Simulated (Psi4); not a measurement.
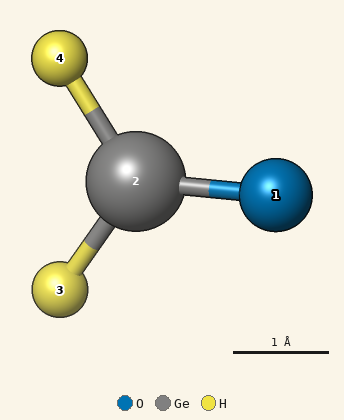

Fig. 1: The structure as given in the input (ball-and-stick view, seen at a tilt; atoms are numbered from 1 in the order of the input). Sticks mark near contacts. Bond lengths as drawn: Ge–H 1.52 to 1.53 Å and Ge–O 1.57 Å.

**Run report: GeH2O, field calculation**

- system: GeH2O (germanium oxide (geo)), SMILES [O]=[GeH2]
- method: HF/pcSseg-2, RHF, in an applied electric field (Psi4 1.11)

The run did not end well. The geometry comes from this level: GFN2-xTB.

### The input (calc.py)
```python
import psi4

psi4.set_memory(1600000000)
psi4.set_num_threads(1)
psi4.set_output_file('run.log', False)

molecule = psi4.geometry("""
O     -0.057340    -0.939430     1.305970
Ge    -0.001210    -0.020580     0.028630
H     -1.112200     0.070350    -1.011580
H      1.170750     0.889670    -0.323020
symmetry c1
no_reorient
no_com
""")

psi4.set_options(dict(perturb_h=True, perturb_with='dipole', perturb_dipole=[-0.005, 0.0, 0.0], diis=False, maxiter=80))

e_tot, wfn = psi4.energy("scf/pcSseg-2", molecule=molecule, return_wfn=True)
print('E =', round(e_tot, 9))
```

Run as:
```bash
python calc.py
```

### Output
```
h
    h
    h

    -----------------------------------------------------------------------

    Memory:     1.5 GiB
    Threads:    1
                ecpint, einsums, f̶o̶r̶t̶e̶, gauxc, gcp, g̶d̶m̶a̶, geometric, g̶p̶u̶_̶d̶f̶c̶c̶,
                i̶n̶t̶e̶g̶r̶a̶t̶o̶r̶x̶x̶, i̶p̶i̶, libefp, m̶d̶i̶, m̶p̶2̶d̶, m̶r̶c̶c̶, ooo,
                o̶p̶e̶n̶f̶e̶r̶m̶i̶o̶n̶p̶s̶i̶4̶, pcmsolver, p̶s̶i̶4̶f̶o̶c̶k̶c̶i̶, p̶s̶i̶x̶a̶s̶,
                p̶y̶e̶i̶n̶s̶u̶m̶s̶, r̶e̶s̶p̶, s̶i̶m̶i̶n̶t̶, s̶n̶s̶m̶p̶2̶,
                v̶2̶r̶d̶m̶_̶c̶a̶s̶s̶c̶f̶

   => Loading Basis Set <=

    Name: PCSSEG-2
    Role: ORBITAL
    Keyword: BASIS

         ---------------------------------------------------------
                                   SCF
                              RHF Reference
                        1 Threads,   1525 MiB Core
         ---------------------------------------------------------

  ==> Geometry <==

    Molecular point group: c1
    Full point group: C1

    Geometry (in Angstrom), charge = 0, multiplicity = 1:

       Center              X                  Y                   Z               Mass
    ------------   -----------------  -----------------  -----------------  -----------------
         O           -0.057340000000    -0.939430000000     1.305970000000    15.994914619570
         GE          -0.001210000000    -0.020580000000     0.028630000000    73.921177761000
         H           -1.112200000000     0.070350000000    -1.011580000000     1.007825032230
         H            1.170750000000     0.889670000000    -0.323020000000     1.007825032230

  Running in c1 symmetry.

  Rotational constants: A =      5.26225  B =      0.39291  C =      0.36561 [cm^-1]
  Rotational constants: A = 157758.23951  B =  11779.15597  C =  10960.76122 [MHz]
  Nuclear repulsion =  111.554806740090342

  Charge       = 0
  Multiplicity = 1
  Electrons    = 42
  Nalpha       = 21
  Nbeta        = 21

  ==> Algorithm <==

  SCF Algorithm Type is DF.
  DIIS disabled.
  MOM disabled.
  Fractional occupation disabled.
  Guess Type is SAD.
  Energy threshold   = 1.00e-06
  Density threshold  = 1.00e-06
  Integral threshold = 1.00e-12

  ==> Primary Basis <==

  Basis Set: PCSSEG-2
    Blend: PCSSEG-2
    Number of shells: 45
    Number of basis functions: 127
    Number of Cartesian functions: 141
    Spherical Harmonics?: true
    Max angular momentum: 3

   => Loading Basis Set <=

    Name: (PCSSEG-2 AUX)
    Role: JKFIT
    Keyword: DF_BASIS_SCF

  ==> Integral Setup <==

  DFHelper Memory: AOs need 0.050 GiB; user supplied 1.118 GiB.
  SCF_SUBTYPE=INCORE selected. In-core MEM_DF algorithm will be used.
  Using in-core AOs.

  ==> MemDFJK: Density-Fitted J/K Matrices <==

    J tasked:                   Yes
    K tasked:                   Yes
    wK tasked:                   No
    Memory [MiB]:              1144
    Algorithm:                 Core
    Schwarz Cutoff:           1E-12
    Mask sparsity (%):       1.5872
    Fitting Condition:        1E-10

   => Auxiliary Basis Set <=

  Basis Set: (PCSSEG-2 AUX)
    Blend: DEF2-UNIVERSAL-JKFIT
    Number of shells: 97
    Number of basis functions: 379
    Number of Cartesian functions: 504
    Spherical Harmonics?: true
    Max angular momentum: 5

  Perturbing V by -0.005000 mu(x).
  Minimum eigenvalue in the overlap matrix is 2.4569635589E-03.
  Reciprocal condition number of the overlap matrix is 5.0213394776E-04.
    Using symmetric orthogonalization.

  ==> Pre-Iterations <==

  SCF Guess: Superposition of Atomic Densities via on-the-fly atomic UHF (no occupation information).

   -------------------------
    Irrep   Nso     Nmo
   -------------------------
     A        127     127
   -------------------------
    Total     127     127
   -------------------------

  ==> Iterations <==

                           Total Energy        Delta E     RMS |[F,P]|

   @DF-RHF iter SAD: -2147.14659749892780   -2.14715e+03   0.00000e+00
   @DF-RHF iter   1: -2150.12176643883549   -2.97517e+00   2.50454e-02 ADIIS
   @DF-RHF iter   2: -2150.41696838118742   -2.95202e-01   2.44874e-02 ADIIS
   @DF-RHF iter   3: -2151.36939950539227   -9.52431e-01   3.22328e-03 ADIIS
   @DF-RHF iter   4: -2151.37655866204022   -7.15916e-03   2.51891e-03 ADIIS
   @DF-RHF iter   5: -2151.38632030990448   -9.76165e-03   5.62097e-04 ADIIS
   @DF-RHF iter   6: -2151.38652955046518   -2.09241e-04   4.60791e-04 ADIIS
   @DF-RHF iter   7: -2151.38697422900850   -4.44679e-04   4.55913e-05
   @DF-RHF iter   8: -2151.38698769486155   -1.34659e-05   3.60363e-05
   @DF-RHF iter   9: -2151.38699246798524   -4.77312e-06   2.74331e-05
[... 61 lines of further cycles ...]
   @DF-RHF iter  71: -2151.38699607837771   -6.54836e-10   2.16479e-06
   @DF-RHF iter  72: -2151.38699607900753   -6.29825e-10   2.13450e-06
   @DF-RHF iter  73: -2151.38699607963099   -6.23459e-10   2.10465e-06
   @DF-RHF iter  74: -2151.38699608023126   -6.00267e-10   2.07519e-06
   @DF-RHF iter  75: -2151.38699608081924   -5.87988e-10   2.04618e-06
   @DF-RHF iter  76: -2151.38699608138450   -5.65251e-10   2.01754e-06
   @DF-RHF iter  77: -2151.38699608193929   -5.54792e-10   1.98933e-06
   @DF-RHF iter  78: -2151.38699608247225   -5.32964e-10   1.96149e-06
   @DF-RHF iter  79: -2151.38699608300249   -5.30235e-10   1.93406e-06
   @DF-RHF iter  80: -2151.38699608349998   -4.97494e-10   1.90699e-06

PsiException: Could not converge SCF iterations in 80 iterations.

  Failed to converge.
```

### Outcome

```tsv
quantity	value
outcome	not converged
hardware	1 thread of INTEL XEON PLATINUM @ 2.10GHz (Emerald Rapids), 24 GiB of memory available, shared host
wall time	3.3 s
peak memory	0.29 GiB
```

### Diagnosis

Settings chosen away from the usual ones: diis set to false. The run did not converge: “psi4.driver.p4util.exceptions.SCFConvergenceError: Could not converge SCF iterations in 80 iterations.” Its last values are not results.
